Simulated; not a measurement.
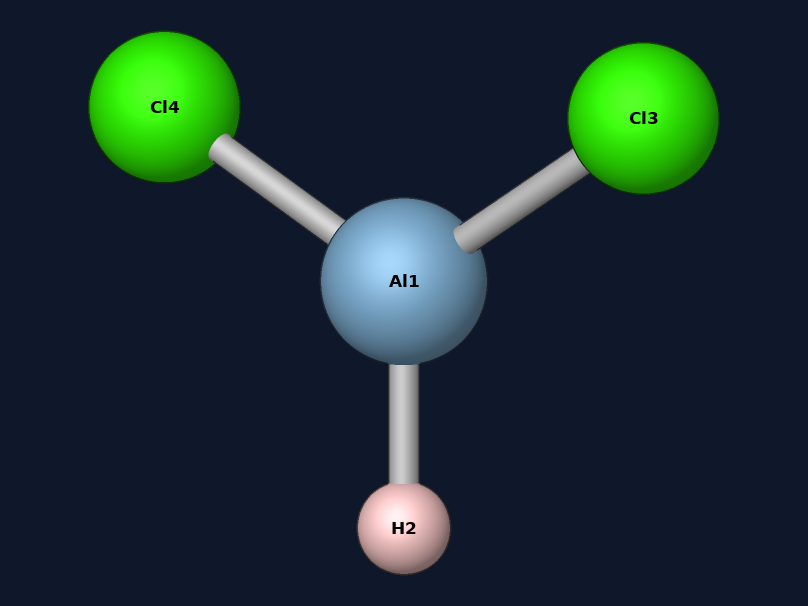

The questions are on Mulliken charges. The computed structure is the end point of a PBE0-D4/def2-TZVP optimisation. Properties computed with RKS PBE0-D4/def2-TZVP.

List the Mulliken charges.

| atom | value (e) |
| --- | --- |
| Al1 | 0.53 |
| H2 | −0.07 |
| Cl3 | −0.23 |
| Cl4 | −0.23 |

Mulliken values depend strongly on the basis set and can even reverse the polarity of a bond.

The PBE0-D4/def2-TZVP vibrational analysis behind this (4 atoms in its input) took 17 s (wall time) on 4 threads of AMD EPYC 7R13. The host was shared, and the program was a development build.
